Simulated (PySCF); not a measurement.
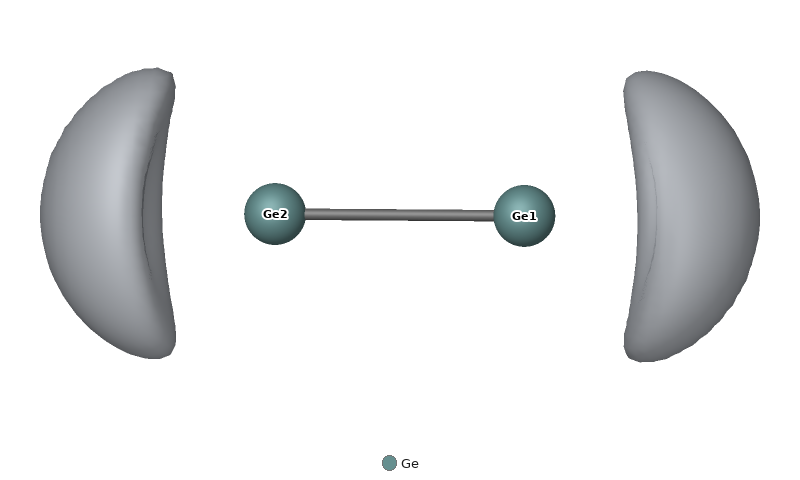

*Ge2 (charge −1, doublet). Isosurface of the electron localisation function at 0.85 (grey), seen from one side. Only the valence region is drawn (cores and ρ < 0.01 e/Å³ removed).*

The calculation used PBE0/def2-TZVPPD, non-relativistic Hamiltonian with scalar-relativistic core potentials where named, at a bond length of 2.286 Å in PySCF.

Describe the localisation domains.

Answer. At this value the surface marks out two lobes on Ge, pointing away from the bonds (non-bonding electrons).

Values along some short contacts:
Ge–Ge (2.29 Å): the ELF peaks at about 0.70 between the atoms.
